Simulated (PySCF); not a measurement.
## Electronic structure of C13H16 in real space

The calculation's input:

```
{"job": {"kind": "uv", "xc": "wB97X-D", "basis": "def2-SVPD", "ip": false}, "charge": 0, "multiplicity": 1}
C     -2.154432    -2.089435     0.931954
C     -1.394387    -0.894871     0.453469
C     -1.964477     0.554492     0.317473
C     -0.678661     1.123767     0.989186
C     -0.010187     1.260925    -0.411053
C     -1.293903     0.686902    -1.082905
C     -0.724121    -0.756836    -0.950498
C      0.565277    -0.186522    -0.277247
C      1.958967    -0.593602    -0.613310
C      2.417692    -2.031959    -0.281105
C      3.784298    -1.458150     0.137532
C      3.124310    -0.071745     0.258164
C     -0.108378    -0.318669     1.127934
H     -3.026834    -2.289086     0.288112
H     -2.521719    -1.940595     1.960773
H     -1.517813    -2.989511     0.926949
H     -2.995243     0.846513     0.560278
H     -0.661087     1.889352     1.775795
H      0.561076     2.130212    -0.763161
H     -1.776935     1.097946    -1.978883
H     -0.738104    -1.528181    -1.732919
H      2.154836    -0.371689    -1.677828
H      2.390111    -2.781893    -1.085920
H      1.863175    -2.429792     0.584291
H      4.508068    -1.491021    -0.691527
H      4.266878    -1.878519     1.032692
H      3.683683     0.805829    -0.099360
H      2.784731     0.127252     1.287395
H      0.366191    -0.734940     2.027821
```

Launched as:

```sh
OMP_NUM_THREADS=2 python probes_run.py task.json out
```

Geometry: PBE0-D3(BJ)/def2-SVP.

Method: wB97X-D/def2-SVPD, SCF density, gas phase in PySCF.

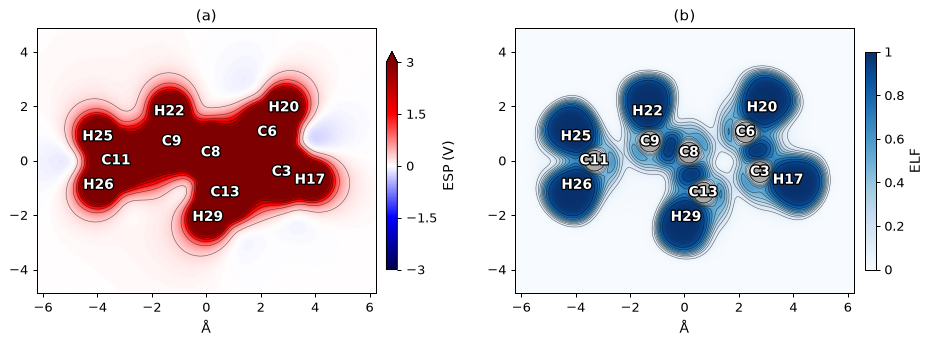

Figure 1. (a) molecular electrostatic potential; (b) electron localisation function on the plane of atoms C9, C8 and C13. Grey discs cover the atomic cores in the ELF map.

What does the map show?

Answer.
- The section cuts through C and H sites.
- C–C (1.49 Å): the ELF peaks at about 0.95 between the atoms, as expected for a shared electron pair.
- C–H (1.10 Å): the ELF climbs to about 1 towards the hydrogen, as it does in any bond to H; an ordinary covalent bond to hydrogen.
- C–C (1.56 Å): the ELF peaks at about 0.95 between the atoms (a shared electron pair).
- The potential has no marked negative region in this plane.

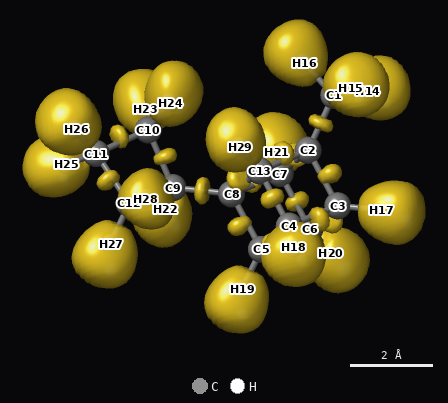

Figure 2. Isosurface of the ELF at 0.9 (yellow), seen across its widest extent. Only the valence region is drawn (cores and ρ < 0.01 e/Å³ removed).

What do the ELF domains correspond to?

Answer. At this value the surface marks out 18 regions between bonded C–C atoms (shared pairs) and 16 regions around hydrogen nuclei.

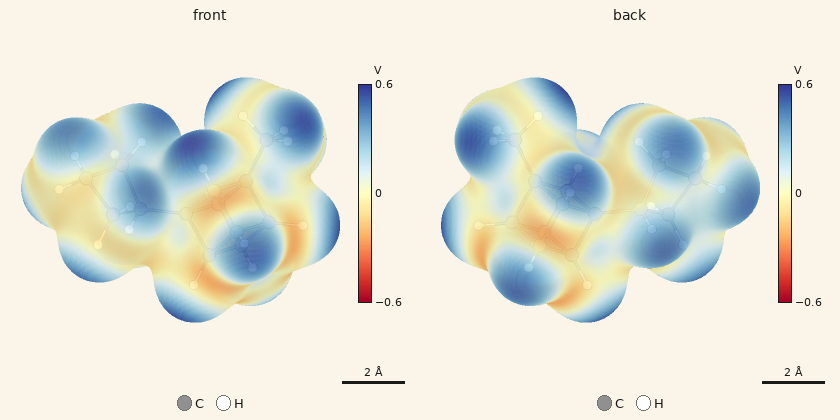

Figure 3. The molecular electrostatic potential painted on the density surface at 0.002 e/bohr³, seen from the front and from behind; red is negative and blue positive.

Which sites attract a positive test charge, and which a negative one?

Answer. A positive charge is drawn to the negative regions and a negative charge to the positive ones. The most negative region (about −0.2 V) lies over the C atoms, the most positive (about +0.5 V) over the H atoms.

What dipole moment does the calculation give?

Answer. Its dipole moment is 0.10 D.

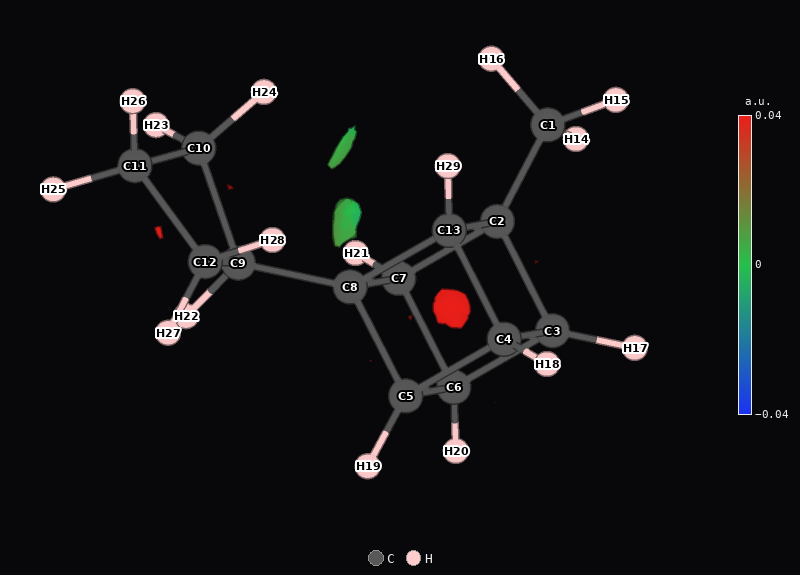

Figure 4. Non-covalent interaction (NCI) plot: the surface where the reduced density gradient is 0.6, for densities under 0.05 a.u., coloured by sign(λ₂)ρ; seen at a tilt.

Which non-covalent interactions does the plot reveal?

Answer. Between H24 and C10 on one side and C13 and H29 on the other: a weak contact (green); between H28 and C12 on one side and C13 and H29 on the other: a weak contact (green); inside the ring or cage of C2, C3, C4, C7, C8 and C13: steric crowding (red).

The TDDFT wB97X-D/def2-SVPD run behind this (29 atoms in its input) took 2.3 min on 2 threads of Intel Xeon 6975P-C, with a peak memory of 2.6 GiB. The host was shared, so the time is rough.
